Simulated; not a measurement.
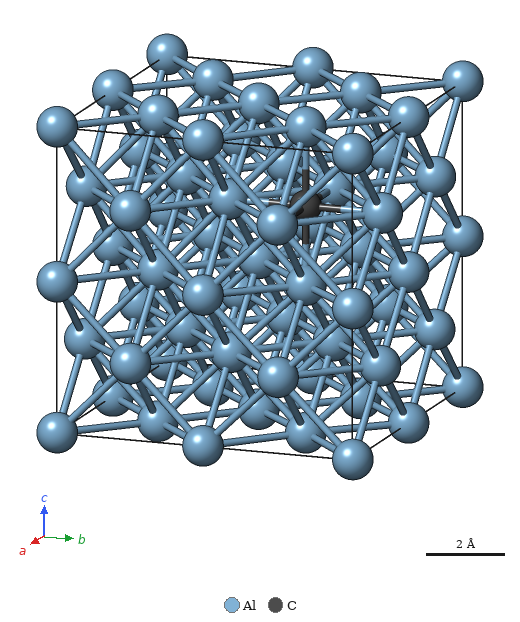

**Figure 1.** The starting structure (ball-and-stick view of the cell of the calculation, seen slightly off an axis). Near neighbours in the crystal (not all of them lie inside the picture): Al has 12 Al at 2.82 to 2.90 Å; Al has 12 Al at 2.83 to 2.96 Å and 1 C at 2.09 to 2.10 Å; C has 6 Al at 2.09 to 2.10 Å.

**Nudged elastic band of Al32C (part 1 of 3)**

Al32C (defect cell, 33 atoms in the cell), computed with DFT PBE, scalar-relativistic, plane waves, PAW, PAW set soft_1, no spin polarisation.

It belongs to a series of runs on one base structure; here: band between the two ends.

## What the program printed
```
Warning: neb: disabling space-group detection — the band's intermediate images generally break the endpoint symmetry, so no spatial operation reduces the k-mesh or symmetrises the density, except that a semilocal band can use its path's symmetry ahead of convergence; time reversal is kept, so that k and −k are solved as one point where they differ and the mesh holds both, and exact exchange and, on two spinor components, a DFT+U term hold to it where the run has them: on two components no moment then forms, and a state that bears one, which a typed moment (crystal.atoms[].spin; refused beside efield: under a hybrid functional) reaches, can lie lower, under hf by electronvolts; crystal.symmetry.detect: false (a key that needs symmetry detection or time reversal refuses this as the deck is read) with time_reversal: false beside it drops time reversal too
Engine: dft, aarch64-unknown-linux-gnu
Pseudopotentials: kind: paw
Pseudopotential: Al, paw, valence charge 3, recommended cutoff 420 eV (normal), [file]
Pseudopotential: C, paw, valence charge 4, recommended cutoff 420 eV (normal), [file]
Functional definition: PBE
  parameter kappa = 0.804
  parameter beta = 0.06672455060314922
  exchange = pbe_x(kappa = kappa, mu = beta*pi^2/3)
  correlation = pbe_c(beta = beta)
parallel-image band execution: 4 concurrent image workers
NEB image 0
Crystal: 33 atoms, lattice volume = 531.441 Å³
Basis set: ecut = 420 eV, 10395 PW (Γ), exchange–correlation on 120×120×120 points (8 copies of the dense FFT grid, shifted against one another)
Bands: 83, of which v1, the nominal top of the filled ones, is band 50 counted from 1 (49 counted from 0)
Symmetry: 1 space group operations
k-points: 14 of 27 (time reversal used)
Non-local potential: Al, projectors of the file, l = 0: 2, l = 1: 2, l = 2: 1
Non-local potential: C, projectors of the file, l = 0: 2, l = 1: 2, l = 2: 1
PAW form: soft (Blöchl's): semilocal exchange-correlation on the pseudo side does not see the compensation charge
PAW one-centre angular grid: Al, 110 points (default); XC on 64 Gauss nodes
PAW one-centre angular grid: C, 110 points (default); XC on 64 Gauss nodes
Initial density: superposition of atomic densities (chi_scale 0.1, normalization cell, long waves kept (reshape's long-wave potential 0.24 eV rms))
Initial wavefunctions: pseudopotential atomic-orbital guess
Functional: x = pbe(κ = 0.804, μ = 0.2195149727645171), c = pbe(β = 0.06672455060314922)
SCF iter   1: F=—  HF=-17452.491312 eV  |F-HF|=—  |Δ(HF+E_count)|=         —  Δρ=2.78e-2  dr2=9.15e0  ethr=3.10e-3  ⟨swp⟩=6.2  Hψ=5391  notcnv=0  defer=42
preconditioner: auto → Kerker (q_TF=auto, 2.065 Å⁻¹)  [metal: Δε(μ)=0.056 eV  Ē_g=6.986 eV  σ=0.100 eV  W_gap=0.14  n_scr=80 (ndim 8)  ℏωp=16.1 eV  f_vac=0.000  D(μ)=11.55/eV (n_scr^D=80)]
SCF iter   2: F=—  HF=-17451.186208 eV  |F-HF|=—  |Δ(HF+E_count)|=    1.31e0  Δρ=1.66e-2  dr2=3.49e0  ethr=3.10e-3  ⟨swp⟩=2.0  Hψ=2391  notcnv=0  defer=95
SCF iter   3: F=—  HF=-17450.316707 eV  |F-HF|=—  |Δ(HF+E_count)|=   8.70e-1  Δρ=7.64e-3  dr2=4.33e-1  ethr=3.10e-3  ⟨swp⟩=2.4  Hψ=1577  notcnv=0  defer=95
SCF iter   4: F=—  HF=-17450.209661 eV  |F-HF|=—  |Δ(HF+E_count)|=   1.07e-1  Δρ=1.14e-3  dr2=1.23e-2  ethr=4.33e-4  ⟨swp⟩=2.0  Hψ=2391  notcnv=0  defer=115
SCF iter   5: F=—  HF=-17450.205250 eV  |F-HF|=—  |Δ(HF+E_count)|=   4.41e-3  Δρ=1.71e-4  dr2=3.21e-4  ethr=1.23e-5  ⟨swp⟩=2.2  Hψ=1765  notcnv=0  defer=115
SCF iter   6: F=—  HF=-17450.205143 eV  |F-HF|=—  |Δ(HF+E_count)|=   1.07e-4  Δρ=2.30e-5  dr2=5.85e-6  ethr=3.21e-7  ⟨swp⟩=2.4  Hψ=1586  notcnv=0  defer=115
SCF iter   7: F=—  HF=-17450.204843 eV  |F-HF|=—  |Δ(HF+E_count)|=   2.99e-4  Δρ=4.26e-6  dr2=8.72e-8  ethr=1.00e-10  ⟨swp⟩=3.0  Hψ=4007  notcnv=0
SCF iter   8: F=-17450.204843 eV  HF=-17450.204843 eV  |F-HF|=1.04e-9  |Δ(HF+E_count)|=   5.07e-9  Δρ=5.73e-7  dr2=2.53e-9  ethr=8.72e-11  ⟨swp⟩=1.0  Hψ=3060  notcnv=0
SCF 1 converged in 8 iterations: F = -17450.204843 eV  dr2 = 2.53e-9
  greatest PAW one-centre occupation: 0.676 electrons in one spin orbital (limit 2), on the C atom at site 32 (counted from 0), in its partial waves of l = 0
NSCF: frozen V_eff on 14 k-points
NEB image 6
SCF iter   1: F=—  HF=-17452.491323 eV  |F-HF|=—  |Δ(HF+E_count)|=         —  Δρ=2.78e-2  dr2=9.15e0  ethr=3.10e-3  ⟨swp⟩=6.1  Hψ=5375  notcnv=0  defer=40
SCF iter   2: F=—  HF=-17451.186202 eV  |F-HF|=—  |Δ(HF+E_count)|=    1.31e0  Δρ=1.66e-2  dr2=3.49e0  ethr=3.10e-3  ⟨swp⟩=2.0  Hψ=2391  notcnv=0  defer=93
SCF iter   3: F=—  HF=-17450.316689 eV  |F-HF|=—  |Δ(HF+E_count)|=   8.70e-1  Δρ=7.64e-3  dr2=4.32e-1  ethr=3.10e-3  ⟨swp⟩=2.4  Hψ=1577  notcnv=0  defer=93
SCF iter   4: F=—  HF=-17450.209662 eV  |F-HF|=—  |Δ(HF+E_count)|=   1.07e-1  Δρ=1.14e-3  dr2=1.23e-2  ethr=4.32e-4  ⟨swp⟩=2.0  Hψ=2391  notcnv=0  defer=115
SCF iter   5: F=—  HF=-17450.205255 eV  |F-HF|=—  |Δ(HF+E_count)|=   4.41e-3  Δρ=1.71e-4  dr2=3.21e-4  ethr=1.23e-5  ⟨swp⟩=2.2  Hψ=1765  notcnv=0  defer=115
SCF iter   6: F=—  HF=-17450.205149 eV  |F-HF|=—  |Δ(HF+E_count)|=   1.06e-4  Δρ=2.30e-5  dr2=5.80e-6  ethr=3.21e-7  ⟨swp⟩=2.4  Hψ=1584  notcnv=0  defer=115
SCF iter   7: F=—  HF=-17450.204843 eV  |F-HF|=—  |Δ(HF+E_count)|=   3.06e-4  Δρ=4.32e-6  dr2=8.87e-8  ethr=1.00e-10  ⟨swp⟩=3.1  Hψ=4010  notcnv=0
SCF iter   8: F=-17450.204843 eV  HF=-17450.204843 eV  |F-HF|=1.13e-9  |Δ(HF+E_count)|=   5.39e-9  Δρ=5.77e-7  dr2=2.63e-9  ethr=8.87e-11  ⟨swp⟩=1.0  Hψ=3060  notcnv=0
SCF 2 converged in 8 iterations: F = -17450.204843 eV  dr2 = 2.63e-9
NSCF: frozen V_eff on 14 k-points
NEB end point (image 0): max|allowed force component| = 3.135e-3 eV/Å (the criterion of neb.relax_end_points is 1.000e-2)
NEB end point (image 6): max|allowed force component| = 2.909e-3 eV/Å (the criterion of neb.relax_end_points is 1.000e-2)
NEB image 1
SCF iter   1: F=—  HF=-17452.044741 eV  |F-HF|=—  |Δ(HF+E_count)|=         —  Δρ=2.80e-2  dr2=8.93e0  ethr=3.10e-3  ⟨swp⟩=6.6  Hψ=5512  notcnv=0  defer=30
preconditioner: auto → Kerker (q_TF=auto, 2.065 Å⁻¹)  [metal: Δε(μ)=0.013 eV  Ē_g=6.961 eV  σ=0.100 eV  W_gap=0.03  n_scr=80 (ndim 8)  ℏωp=16.1 eV  f_vac=0.000  D(μ)=10.92/eV (n_scr^D=80)]
SCF iter   2: F=—  HF=-17450.752165 eV  |F-HF|=—  |Δ(HF+E_count)|=    1.29e0  Δρ=1.69e-2  dr2=3.56e0  ethr=3.10e-3  ⟨swp⟩=2.0  Hψ=2352  notcnv=0  defer=104
SCF iter   3: F=—  HF=-17449.804241 eV  |F-HF|=—  |Δ(HF+E_count)|=   9.48e-1  Δρ=3.99e-3  dr2=2.06e-1  ethr=3.10e-3  ⟨swp⟩=2.0  Hψ=1201  notcnv=0  defer=104
SCF iter   4: F=—  HF=-17449.755729 eV  |F-HF|=—  |Δ(HF+E_count)|=   4.85e-2  Δρ=5.54e-4  dr2=3.09e-3  ethr=2.06e-4  ⟨swp⟩=2.1  Hψ=1314  notcnv=0  defer=118
SCF iter   5: F=—  HF=-17449.755400 eV  |F-HF|=—  |Δ(HF+E_count)|=   3.29e-4  Δρ=8.55e-5  dr2=5.42e-5  ethr=3.09e-6  ⟨swp⟩=2.5  Hψ=1731  notcnv=0  defer=118
SCF iter   6: F=—  HF=-17449.755088 eV  |F-HF|=—  |Δ(HF+E_count)|=   3.12e-4  Δρ=1.42e-5  dr2=1.34e-6  ethr=5.42e-8  ⟨swp⟩=2.1  Hψ=1921  notcnv=0  defer=118
SCF iter   7: F=-17449.755088 eV  HF=-17449.755088 eV  |F-HF|=1.63e-8  |Δ(HF+E_count)|=   2.36e-7  Δρ=1.88e-6  dr2=2.83e-8  ethr=1.00e-10  ⟨swp⟩=4.0  Hψ=3376  notcnv=0
[...]
  greatest PAW one-centre occupation: 0.681 electrons in one spin orbital (limit 2), on the C atom at site 32 (counted from 0), in its partial waves of l = 0
NEB image 2
preconditioner: auto → Kerker (q_TF=auto, 2.065 Å⁻¹)  [metal: Δε(μ)=0.017 eV  Ē_g=6.946 eV  σ=0.100 eV  W_gap=0.04  n_scr=80 (ndim 8)  ℏωp=16.1 eV  f_vac=0.000  D(μ)=11.18/eV (n_scr^D=80)]
  greatest PAW one-centre occupation: 0.691 electrons in one spin orbital (limit 2), on the C atom at site 32 (counted from 0), in its partial waves of l = 0
NEB image 3
preconditioner: auto → Kerker (q_TF=auto, 2.065 Å⁻¹)  [metal: Δε(μ)=0.019 eV  Ē_g=6.943 eV  σ=0.100 eV  W_gap=0.05  n_scr=80 (ndim 8)  ℏωp=16.1 eV  f_vac=0.000  D(μ)=11.84/eV (n_scr^D=80)]
  greatest PAW one-centre occupation: 0.696 electrons in one spin orbital (limit 2), on the C atom at site 32 (counted from 0), in its partial waves of l = 0
NEB image 4
NEB image 5
NEB iter   1: max|band force component| = 1.860e0 eV/Å  barrier→ = 1.4116 eV  barrier← = 1.4116 eV  Δτ_max = 0.1485 Å  (51 SCF iters)
NEB image 1
Initial density: handed on by an earlier stage of this run
Initial wavefunctions: those handed on with the density
preconditioner: auto → Kerker (q_TF=auto, 2.065 Å⁻¹)  [metal: Δε(μ)=0.036 eV  Ē_g=6.946 eV  σ=0.100 eV  W_gap=0.09  n_scr=80 (ndim 8)  ℏωp=16.1 eV  f_vac=0.000  D(μ)=11.06/eV (n_scr^D=80)]
  greatest PAW one-centre occupation: 0.679 electrons in one spin orbital (limit 2), on the C atom at site 32 (counted from 0), in its partial waves of l = 0
NEB image 2
preconditioner: auto → Kerker (q_TF=auto, 2.065 Å⁻¹)  [metal: Δε(μ)=0.005 eV  Ē_g=6.927 eV  σ=0.100 eV  W_gap=0.01  n_scr=80 (ndim 8)  ℏωp=16.1 eV  f_vac=0.000  D(μ)=11.22/eV (n_scr^D=80)]
  greatest PAW one-centre occupation: 0.686 electrons in one spin orbital (limit 2), on the C atom at site 32 (counted from 0), in its partial waves of l = 0
NEB image 3
preconditioner: auto → Kerker (q_TF=auto, 2.065 Å⁻¹)  [metal: Δε(μ)=0.052 eV  Ē_g=6.927 eV  σ=0.100 eV  W_gap=0.13  n_scr=80 (ndim 8)  ℏωp=16.1 eV  f_vac=0.000  D(μ)=11.40/eV (n_scr^D=80)]
  greatest PAW one-centre occupation: 0.688 electrons in one spin orbital (limit 2), on the C atom at site 32 (counted from 0), in its partial waves of l = 0
NEB image 4
NEB image 5
NEB iter   2: max|band force component| = 1.168e0 eV/Å  barrier→ = 0.9654 eV  barrier← = 0.9654 eV  Δτ_max = 0.1264 Å  (30 SCF iters)
[... from here on the SCF iterations and repeated set-up lines of each step are left out, up to the last step ...]
NEB image 1
NEB image 2
NEB image 3
NEB image 4
NEB image 5
NEB iter   3: max|band force component| = 3.699e-1 eV/Å  barrier→ = 0.7873 eV  barrier← = 0.7873 eV  CI = image 3  Δτ_max = 0.0735 Å  (31 SCF iters)
NEB image 1
NEB image 2
NEB image 3
NEB image 4
NEB image 5
NEB iter   4: max|band force component| = 4.271e-1 eV/Å  barrier→ = 0.7345 eV  barrier← = 0.7345 eV  CI = image 3  Δτ_max = 0.0368 Å  (30 SCF iters)
NEB image 1
NEB image 2
NEB image 3
NEB image 4
NEB image 5
NEB iter   5: max|band force component| = 4.532e-1 eV/Å  barrier→ = 0.7075 eV  barrier← = 0.7075 eV  CI = image 3  Δτ_max = 0.0736 Å  (30 SCF iters)
NEB image 1
NEB image 2
NEB image 3
NEB image 4
NEB image 5
NEB iter   6: max|band force component| = 5.108e-1 eV/Å  barrier→ = 0.6475 eV  barrier← = 0.6475 eV  CI = image 3  Δτ_max = 0.1467 Å  (30 SCF iters)
NEB image 1
NEB image 2
NEB image 3
NEB image 4
NEB image 5
NEB iter   7: max|band force component| = 3.752e-1 eV/Å  barrier→ = 0.6377 eV  barrier← = 0.6377 eV  CI = image 2  Δτ_max = 0.1454 Å  (32 SCF iters)
NEB image 1
NEB image 2
NEB image 3
NEB image 4
NEB image 5
NEB iter   8: max|band force component| = 4.714e-1 eV/Å  barrier→ = 0.6400 eV  barrier← = 0.6400 eV  CI = image 2  Δτ_max = 0.1468 Å  (32 SCF iters)
NEB image 1
NEB image 2
NEB image 3
NEB image 4
NEB image 5
NEB iter   9: max|band force component| = 4.505e-1 eV/Å  barrier→ = 0.6397 eV  barrier← = 0.6397 eV  CI = image 2  Δτ_max = 0.0735 Å  (30 SCF iters)
NEB image 1
NEB image 2
NEB image 3
NEB image 4
NEB image 5
NEB iter  10: max|band force component| = 2.310e-1 eV/Å  barrier→ = 0.6350 eV  barrier← = 0.6350 eV  CI = image 2  Δτ_max = 0.0736 Å  (30 SCF iters)
NEB image 1
NEB image 2
NEB image 3
NEB image 4
NEB image 5
NEB iter  11: max|band force component| = 1.041e-1 eV/Å  barrier→ = 0.6321 eV  barrier← = 0.6321 eV  CI = image 2  Δτ_max = 0.0418 Å  (30 SCF iters)
NEB image 1
NEB image 2
NEB image 3
NEB image 4
NEB image 5
NEB iter  12: max|band force component| = 7.582e-2 eV/Å  barrier→ = 0.6290 eV  barrier← = 0.6290 eV  CI = image 2  Δτ_max = 0.0200 Å  (30 SCF iters)
NEB image 1
NEB image 2
NEB image 3
NEB image 4
NEB image 5
NEB iter  13: max|band force component| = 1.878e-2 eV/Å  barrier→ = 0.6277 eV  barrier← = 0.6277 eV  CI = image 2  Δτ_max = 0.0284 Å  (27 SCF iters)
NEB image 2
NEB iter  14: max|band force component| = 5.224e-2 eV/Å  barrier→ = 0.6268 eV  barrier← = 0.6268 eV  CI = image 2  Δτ_max = 0.0160 Å  (5 SCF iters)
NEB image 1
preconditioner: auto → Kerker (q_TF=auto, 2.065 Å⁻¹)  [metal: Δε(μ)=0.057 eV  Ē_g=6.947 eV  σ=0.100 eV  W_gap=0.14  n_scr=80 (ndim 8)  ℏωp=16.1 eV  f_vac=0.000  D(μ)=11.03/eV (n_scr^D=80)]
NEB image 2
preconditioner: auto → Kerker (q_TF=auto, 2.065 Å⁻¹)  [metal: Δε(μ)=0.006 eV  Ē_g=6.927 eV  σ=0.100 eV  W_gap=0.02  n_scr=80 (ndim 8)  ℏωp=16.1 eV  f_vac=0.000  D(μ)=11.58/eV (n_scr^D=80)]
NEB image 3
NEB image 4
preconditioner: auto → Kerker (q_TF=auto, 2.065 Å⁻¹)  [metal: Δε(μ)=0.062 eV  Ē_g=6.914 eV  σ=0.100 eV  W_gap=0.15  n_scr=80 (ndim 8)  ℏωp=16.1 eV  f_vac=0.000  D(μ)=12.42/eV (n_scr^D=80)]
NEB image 5
preconditioner: auto → Kerker (q_TF=auto, 2.065 Å⁻¹)  [metal: Δε(μ)=0.070 eV  Ē_g=6.936 eV  σ=0.100 eV  W_gap=0.17  n_scr=80 (ndim 8)  ℏωp=16.1 eV  f_vac=0.000  D(μ)=11.17/eV (n_scr^D=80)]
NEB image 1
NSCF: frozen V_eff on 14 k-points
NEB image 3
NSCF: frozen V_eff on 14 k-points
NEB image 4
NSCF: frozen V_eff on 14 k-points
NEB image 5
NSCF: frozen V_eff on 14 k-points
NEB image 2
NSCF: frozen V_eff on 14 k-points
the band table was solved once a step of the walk had ended and its energy, with any forces and stress, was formed, with the checks that follow a solve (5559 applications of the Hamiltonian). They found nothing against the state; the energy, forces and stress were not computed again (output.eigenvalues in the input reference)
```

Timing: a run of the PBE path search behind this (33 atoms in its input) took 42 min of wall time on 4 threads of Arm Neoverse V1, with a peak memory of 4.4 GiB. The command was `dft run input.yaml --threads 4 --pin off --max-ram 10240MiB --backend cpu --events-out ev --progress --plain --runs-dir out`. The host was shared with other jobs. The program was a development build.
